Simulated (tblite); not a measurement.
Geometry relaxation, with input and output: C3H9BFSi (part 1 of 4)

The run: geometry relaxation of C3H9BFSi, multiplicity 2, SMILES B[SiH]CCCF. Method and program: GFN2-xTB geometry optimisation, gas phase (tblite 0.8.0).

It belongs to a series of runs on one base structure; here: H removed from Si.

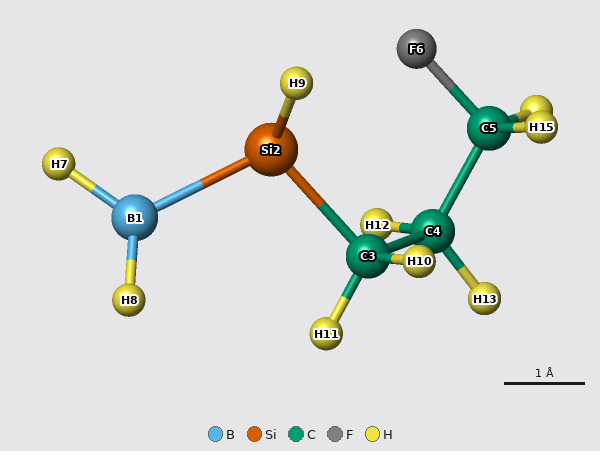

Fig. 1: The structure as given in the input (ball-and-stick view, seen at a tilt; atoms are numbered from 1 in the order of the input). Bond lengths as drawn: B–H 1.17 to 1.18 Å, B–Si 1.96 Å, C–C 1.49 Å, C–F 1.37 Å, C–H 1.10 to 1.14 Å, C–Si 1.83 Å and H–Si 1.44 Å.

Input file
```
{"job": {"kind": "relax", "xc": "GFN2-xTB", "basis": "xTB"}, "charge": 0, "multiplicity": 2}
B      2.891000    -0.031000    -0.066900
Si     1.056400     0.591200     0.204500
C      0.005900    -0.288500    -1.010800
C     -1.221300    -0.795900    -0.333300
C     -1.989200     0.320700     0.276400
F     -1.200700     0.976700     1.184200
H      3.639100     0.155500     0.823100
H      3.292100    -0.350200    -1.123000
H      1.065100     2.024200     0.026600
H     -0.247700     0.438600    -1.819800
H      0.578000    -1.122900    -1.474600
H     -0.906300    -1.509000     0.500300
H     -1.812800    -1.441200    -1.001000
H     -2.890200    -0.070600     0.768800
H     -2.263800     1.110400    -0.482000
```

The first line tells a small driver script what to run in tblite; the rest is the geometry in Å.

Run on 1 CPU thread, shared host.

Launched with:
```bash
OMP_NUM_THREADS=1 python <driver script> task.json out
```

Output
```
step      E/eV     max force
  0    -506.28290    3.519
  1    -506.56088    1.773
  2    -506.66492    1.044
  3    -506.77115    1.270
  4    -506.91200    1.567
  5    -507.02871    1.233
  6    -507.11892    0.756
  7    -507.17554    0.646
  8    -507.21382    0.617
  9    -507.24336    0.692
 10    -507.27397    0.562
 11    -507.29926    0.359
 12    -507.31748    0.358
 13    -507.33271    0.435
 14    -507.34889    0.391
 15    -507.36176    0.289
 16    -507.37398    0.361
 17    -507.38715    0.357
 18    -507.39794    0.327
 19    -507.40535    0.266
 20    -507.41153    0.186
 21    -507.41877    0.231
 22    -507.42677    0.242
 23    -507.43363    0.196
 24    -507.43830    0.132
 25    -507.44214    0.236
 26    -507.44599    0.180
 27    -507.44994    0.183
 28    -507.45413    0.130
 29    -507.45624    0.104
 30    -507.45831    0.101
 31    -507.45971    0.079
 32    -507.46130    0.084
 33    -507.46351    0.109
 34    -507.46628    0.171
 35    -507.46906    0.172
 36    -507.47103    0.110
 37    -507.47236    0.075
 38    -507.47337    0.060
 39    -507.47422    0.076
 40    -507.47471    0.054
 41    -507.47524    0.056
 42    -507.47580    0.053
 43    -507.47635    0.059
 44    -507.47678    0.052
 45    -507.47714    0.047
 46    -507.47759    0.056
 47    -507.47830    0.077
 48    -507.47930    0.113
 49    -507.48037    0.108
 50    -507.48131    0.076
 51    -507.48219    0.073
 52    -507.48321    0.105
 53    -507.48453    0.140
 54    -507.48611    0.133
 55    -507.48770    0.095
 56    -507.48879    0.118
 57    -507.49004    0.104
 58    -507.49097    0.066
 59    -507.49239    0.086
 60    -507.49305    0.083
 61    -507.49415    0.073
 62    -507.49496    0.073
 63    -507.49599    0.086
 64    -507.49695    0.092
 65    -507.49800    0.086
 66    -507.49909    0.107
 67    -507.50048    0.112
 68    -507.50248    0.119
 69    -507.50521    0.132
 70    -507.50773    0.133
 71    -507.50981    0.125
 72    -507.51146    0.116
 73    -507.51335    0.108
 74    -507.51503    0.109
 75    -507.51656    0.089
 76    -507.51815    0.085
 77    -507.51943    0.086
 78    -507.52071    0.095
 79    -507.52161    0.067
 80    -507.52224    0.062
 81    -507.52279    0.059
 82    -507.52336    0.063
 83    -507.52389    0.055
 84    -507.52426    0.047
 85    -507.52454    0.040
 86    -507.52478    0.041
 87    -507.52497    0.030
 88    -507.52510    0.028
 89    -507.52526    0.034
 90    -507.52552    0.064
 91    -507.52594    0.085
 92    -507.52646    0.076
 93    -507.52686    0.044
 94    -507.52708    0.042
 95    -507.52722    0.037
 96    -507.52735    0.033
 97    -507.52747    0.023
 98    -507.52756    0.020
 99    -507.52762    0.021
100    -507.52768    0.021
101    -507.52773    0.017
102    -507.52778    0.015
103    -507.52782    0.015
104    -507.52786    0.017
105    -507.52790    0.019
106    -507.52796    0.020
107    -507.52805    0.025
108    -507.52816    0.030
109    -507.52826    0.027
110    -507.52833    0.020
111    -507.52838    0.022
112    -507.52844    0.023
113    -507.52853    0.029
114    -507.52865    0.029
115    -507.52881    0.027
116    -507.52899    0.028
117    -507.52918    0.034
118    -507.52941    0.036
119    -507.52971    0.038
120    -507.53008    0.043
121    -507.53042    0.037
122    -507.53061    0.023
123    -507.53068    0.018
124    -507.53071    0.025
125    -507.53075    0.014
126    -507.53078    0.012
127    -507.53080    0.010
```

Trajectory as extended XYZ (Å, eV, eV/Å), 54 of the 128 frames kept, from step=0 to step=127
```
15
Properties=species:S:1:pos:R:3:forces:R:3 step=0 energy=-506.28290
B     2.8910   -0.0310   -0.0669   -0.4470   0.6830   0.7070
Si    1.0564    0.5912    0.2045    3.5130  -0.0670   0.1920
C     0.0059   -0.2885   -1.0108   -0.2950  -0.0900  -1.9420
C    -1.2213   -0.7959   -0.3333    0.1950  -2.1970   0.4460
C    -1.9892    0.3207    0.2764   -1.0560   0.7450  -0.7620
F    -1.2007    0.9767    1.1842   -0.4080   0.0200   0.5350
H     3.6391    0.1555    0.8231    0.2170  -0.1200  -0.2390
H     3.2921   -0.3502   -1.1230   -0.1570  -0.3810   0.2300
H     1.0651    2.0242    0.0266   -0.6040   0.6800   0.3110
H    -0.2477    0.4386   -1.8198   -0.1340  -0.7130   0.2150
H     0.5780   -1.1229   -1.4746   -0.4480   0.5060   0.2100
H    -0.9063   -1.5090    0.5003   -0.2710   0.7720  -0.6800
H    -1.8128   -1.4412   -1.0010   -0.2930   0.4890   0.0900
H    -2.8902   -0.0706    0.7688    0.1080   0.3780   0.1580
H    -2.2638    1.1104   -0.4820    0.0790  -0.7060   0.5280
15
Properties=species:S:1:pos:R:3:forces:R:3 step=2 energy=-506.66492
B     2.8911   -0.0134   -0.0486    1.0410  -0.0770   0.0250
Si    1.1515    0.5889    0.1963    0.2790   0.3550  -0.7550
C     0.0012   -0.2896   -1.0448    0.1300   0.1080   0.4470
C    -1.2174   -0.8370   -0.3268   -0.0850   0.4060  -0.2910
C    -2.0088    0.3273    0.2599    0.1610  -0.3970   0.1420
F    -1.2175    0.9750    1.1979   -0.3930  -0.1570   0.0770
H     3.6497    0.1517    0.8167    0.5120  -0.0380   0.0640
H     3.2844   -0.3633   -1.1104   -0.1940  -0.3250   0.3950
H     1.0430    2.0453    0.0395   -0.5240   0.1940   0.4120
H    -0.2565    0.4203   -1.8214   -0.3280  -0.1630  -0.3200
H     0.5670   -1.1115   -1.4736   -0.0420  -0.0440  -0.2360
H    -0.9116   -1.4912    0.4864    0.0730  -0.0610   0.1430
H    -1.8271   -1.4305   -1.0014   -0.3770   0.0520  -0.0880
H    -2.8898   -0.0571    0.7747   -0.1600   0.2350   0.1280
H    -2.2637    1.0932   -0.4720   -0.0940  -0.0880  -0.1420
15
Properties=species:S:1:pos:R:3:forces:R:3 step=5 energy=-507.02871
B     3.0311    0.0007   -0.0170   -0.2350   0.0470   0.0070
Si    1.3036    0.6564    0.0643   -0.9260   0.6660  -0.4690
C     0.0115   -0.2736   -1.0433   -0.0950   0.0270  -0.2340
C    -1.2234   -0.8394   -0.3450   -0.0490   0.2480   0.2820
C    -2.0233    0.2944    0.2602   -0.2070   0.3610   0.2780
F    -1.2918    0.9489    1.2305    0.2710   0.0120   0.0390
H     3.7710    0.1429    0.8372    0.8610   0.0290   0.4260
H     3.2617   -0.4472   -1.0523    0.5400  -0.6400  -0.3160
H     0.9284    2.0981    0.1248   -0.2530  -0.3300   0.2490
H    -0.3165    0.3676   -1.8669   -0.0200   0.0320   0.0210
H     0.5456   -1.1026   -1.5070    0.0570  -0.0820  -0.0360
H    -0.9102   -1.4774    0.4813    0.0070  -0.2600  -0.0580
H    -1.8954   -1.4032   -1.0130    0.3550   0.1560   0.1200
H    -2.9191   -0.0113    0.7988   -0.2670  -0.3310  -0.1650
H    -2.2775    1.0539   -0.4800   -0.0410   0.0640  -0.1430
15
Properties=species:S:1:pos:R:3:forces:R:3 step=7 energy=-507.17554
B     3.0806    0.0121   -0.0031   -0.4500   0.1810  -0.0450
Si    1.3288    0.7222   -0.0245    0.0600  -0.0510  -0.0820
C     0.0094   -0.2653   -1.0554   -0.1740  -0.0430  -0.2720
C    -1.2283   -0.8249   -0.3368    0.0780  -0.0140   0.2490
C    -2.0409    0.2982    0.2756   -0.1150   0.2420   0.0350
F    -1.3108    0.9388    1.2488    0.2050   0.1540   0.0700
H     3.8723    0.1396    0.8645   -0.0490  -0.0200  -0.3480
H     3.2834   -0.5236   -1.0361    0.4660  -0.3340   0.2980
H     0.8585    2.1040    0.1793   -0.2350  -0.1310   0.1160
H    -0.3464    0.3461   -1.8886   -0.0050   0.1180  -0.0350
H     0.5384   -1.1025   -1.5238   -0.0270   0.0230   0.1180
H    -0.9093   -1.4861    0.4750   -0.0310  -0.0970  -0.1220
H    -1.9050   -1.3810   -1.0109    0.4200   0.1560   0.1440
H    -2.9488   -0.0101    0.7995   -0.1210  -0.3040  -0.2050
H    -2.2866    1.0404   -0.4911   -0.0210   0.1200   0.0820
15
Properties=species:S:1:pos:R:3:forces:R:3 step=10 energy=-507.27397
B     3.0671    0.0274   -0.0095    0.2380  -0.1820  -0.1740
Si    1.3254    0.7476   -0.0800    0.0920  -0.0890   0.0530
C    -0.0051   -0.2596   -1.0777    0.1480   0.1670   0.1560
C    -1.2201   -0.8045   -0.3116    0.1070   0.0890  -0.1690
C    -2.0521    0.3188    0.2924    0.1950  -0.2020  -0.0420
F    -1.3021    0.9520    1.2618   -0.2810   0.0560   0.0090
H     3.9076    0.1400    0.8326   -0.4260   0.1450  -0.3370
H     3.3516   -0.5999   -0.9867    0.0660  -0.0730   0.3950
H     0.7940    2.0882    0.2211   -0.1410  -0.1120   0.0410
H    -0.3641    0.3522   -1.9070   -0.0870  -0.0080  -0.0800
H     0.5315   -1.1033   -1.5201   -0.1030   0.0090  -0.0020
H    -0.9086   -1.5040    0.4652    0.0890   0.1130   0.1030
H    -1.8629   -1.3563   -0.9966   -0.1000  -0.0640  -0.1070
H    -2.9722   -0.0444    0.7737    0.2020   0.0610  -0.0450
H    -2.2941    1.0536   -0.4851    0.0000   0.0890   0.1990
15
Properties=species:S:1:pos:R:3:forces:R:3 step=12 energy=-507.31748
B     3.0681    0.0245   -0.0250    0.0270  -0.1390  -0.1760
Si    1.3362    0.7502   -0.0987   -0.1500   0.1430   0.0630
C    -0.0035   -0.2462   -1.0835    0.1250   0.0850   0.0530
C    -1.2075   -0.7943   -0.3091    0.0270   0.0230  -0.1590
C    -2.0463    0.3185    0.2952    0.0890  -0.0560  -0.0430
F    -1.3165    0.9637    1.2701   -0.2470  -0.0230   0.0840
H     3.8918    0.1517    0.7922   -0.0160   0.2960   0.2000
H     3.3914   -0.6434   -0.9356   -0.0140  -0.2580  -0.0710
H     0.7538    2.0722    0.2429    0.0240  -0.2510  -0.0090
H    -0.3773    0.3547   -1.9196   -0.0030  -0.0600   0.0370
H     0.5202   -1.1015   -1.5168   -0.0360   0.0240  -0.0830
H    -0.9024   -1.5024    0.4656    0.1330   0.1920   0.0690
H    -1.8469   -1.3478   -0.9963   -0.1360  -0.0610  -0.1060
H    -2.9683   -0.0583    0.7574    0.1580   0.0490   0.0590
H    -2.2971    1.0663   -0.4660    0.0200   0.0370   0.0810
15
Properties=species:S:1:pos:R:3:forces:R:3 step=14 energy=-507.34889
B     3.0757    0.0154   -0.0462   -0.1020   0.0200   0.0180
Si    1.3467    0.7640   -0.1167   -0.0280  -0.0570   0.0080
C     0.0052   -0.2308   -1.0873   -0.0900  -0.1270  -0.1620
C    -1.1961   -0.7865   -0.3177   -0.0430  -0.0330   0.0460
C    -2.0384    0.3145    0.2938   -0.1160   0.1500  -0.0040
F    -1.3487    0.9697    1.2862    0.0020  -0.0510   0.1530
H     3.8854    0.1833    0.7764    0.0390   0.3150   0.2290
H     3.4204   -0.7037   -0.8988   -0.0730  -0.2930  -0.2200
H     0.7171    2.0452    0.2646    0.0710  -0.1320   0.0080
H    -0.3905    0.3496   -1.9292    0.0910   0.0230   0.0640
H     0.5083   -1.0970   -1.5223    0.0890   0.0460  -0.0990
H    -0.8877   -1.4851    0.4688    0.1040   0.1740  -0.0620
H    -1.8464   -1.3429   -1.0033    0.0520   0.0300   0.0330
H    -2.9565   -0.0644    0.7504   -0.0190  -0.0960   0.0660
H    -2.2988    1.0767   -0.4465    0.0210   0.0310  -0.0800
15
Properties=species:S:1:pos:R:3:forces:R:3 step=17 energy=-507.38715
B     3.0792   -0.0009   -0.0710    0.1310  -0.0380   0.1420
Si    1.3496    0.7586   -0.1338    0.1140  -0.3160  -0.1210
C     0.0064   -0.2277   -1.1049   -0.0300  -0.0400  -0.0360
C    -1.1885   -0.7724   -0.3242   -0.0230   0.1300   0.0700
C    -2.0392    0.3246    0.2952   -0.0620   0.0140   0.0940
F    -1.3848    0.9694    1.3216    0.1050  -0.0820   0.0040
H     3.8655    0.2644    0.7759   -0.1230   0.1020  -0.1870
H     3.4382   -0.8002   -0.8740   -0.2050   0.1120   0.1760
H     0.6880    1.9964    0.2891    0.0500   0.0640   0.0610
H    -0.3927    0.3532   -1.9356    0.0380   0.1420  -0.1240
H     0.5085   -1.0888   -1.5437    0.0750  -0.0490  -0.1240
H    -0.8547   -1.4438    0.4686    0.0360  -0.0190   0.0050
H    -1.8380   -1.3365   -1.0057    0.0510   0.0200   0.1410
H    -2.9441   -0.0853    0.7486   -0.1450  -0.0570  -0.0440
H    -2.2979    1.0969   -0.4337   -0.0120   0.0180  -0.0580
15
Properties=species:S:1:pos:R:3:forces:R:3 step=19 energy=-507.40535
B     3.0806   -0.0102   -0.0706    0.0310  -0.0430   0.0710
Si    1.3499    0.7307   -0.1379   -0.0320  -0.0120  -0.0460
C     0.0033   -0.2328   -1.1169    0.0740   0.0950  -0.0210
C    -1.1882   -0.7614   -0.3215    0.0690   0.0520  -0.0310
C    -2.0450    0.3327    0.3005    0.0520  -0.1020   0.0150
F    -1.3870    0.9627    1.3351    0.0050  -0.0610  -0.0580
H     3.8449    0.3068    0.7698    0.0430   0.0300  -0.1460
H     3.4254   -0.8237   -0.8640   -0.1010   0.1090   0.2210
H     0.6933    1.9787    0.2951    0.1110  -0.0660   0.0160
H    -0.3845    0.3664   -1.9414    0.0110   0.0560  -0.1020
H     0.5163   -1.0885   -1.5606   -0.1000  -0.0310  -0.0900
H    -0.8388   -1.4266    0.4685    0.0000  -0.0380   0.0610
H    -1.8302   -1.3350   -0.9960   -0.0710  -0.0320   0.0970
H    -2.9477   -0.0981    0.7466   -0.0700   0.0750  -0.0810
H    -2.2968    1.1063   -0.4344   -0.0220  -0.0330   0.0930
15
Properties=species:S:1:pos:R:3:forces:R:3 step=22 energy=-507.42677
B     3.0856   -0.0242   -0.0651   -0.1650   0.1050   0.0640
Si    1.3593    0.7104   -0.1671   -0.0820   0.1820   0.1090
C     0.0069   -0.2210   -1.1465   -0.0950  -0.0390  -0.0820
C    -1.1722   -0.7422   -0.3215   -0.0200  -0.1500  -0.0280
C    -2.0459    0.3309    0.3085    0.0150   0.0170  -0.0690
F    -1.4028    0.9486    1.3558   -0.0140  -0.0270   0.0440
H     3.8400    0.3780    0.7318    0.2380   0.0360   0.0260
H     3.4176   -0.8804   -0.7951    0.0400  -0.0920   0.0290
H     0.6902    1.9347    0.3228    0.1550  -0.0840  -0.0390
H    -0.3823    0.3862   -1.9702    0.0020  -0.0410   0.0350
H     0.5008   -1.0877   -1.5983   -0.1460   0.0550  -0.0550
H    -0.8129   -1.4030    0.4736    0.0340   0.0560  -0.0410
H    -1.8264   -1.3309   -0.9698   -0.0330  -0.0610  -0.0010
H    -2.9615   -0.1080    0.7258    0.0600   0.0550  -0.0320
H    -2.3009    1.1165   -0.4122    0.0110  -0.0130   0.0380
15
Properties=species:S:1:pos:R:3:forces:R:3 step=24 energy=-507.43830
B     3.0866   -0.0244   -0.0525   -0.0260   0.0760   0.0290
Si    1.3645    0.7133   -0.1865   -0.0530  -0.0450   0.0780
C     0.0040   -0.2140   -1.1676   -0.1140  -0.0630   0.0220
C    -1.1643   -0.7383   -0.3244   -0.1050  -0.0560  -0.0080
C    -2.0449    0.3269    0.3102   -0.0090   0.0690  -0.0240
F    -1.4145    0.9354    1.3700    0.0060  -0.0190   0.0600
H     3.8633    0.4188    0.7081    0.1140  -0.0080  -0.0340
H     3.4121   -0.9188   -0.7443    0.0190  -0.0300   0.0690
H     0.6955    1.9078    0.3417    0.0600   0.0880  -0.0130
H    -0.3847    0.3941   -1.9899   -0.0630  -0.0160   0.0640
H     0.4787   -1.0847   -1.6280   -0.0480   0.0310  -0.0450
H    -0.7960   -1.3883    0.4748    0.0690   0.0400  -0.0660
H    -1.8312   -1.3328   -0.9529    0.0170  -0.1020  -0.0740
H    -2.9699   -0.1063    0.7104    0.0790  -0.0380   0.0170
H    -2.3036    1.1191   -0.3968    0.0550   0.0720  -0.0750
```

The GFN2-xTB geometry optimisation behind this (15 atoms in its input) took 0.62 s of wall time on one thread of Arm Neoverse V2, with a peak memory of 0.18 GiB. The machine was shared, so the time is rough.
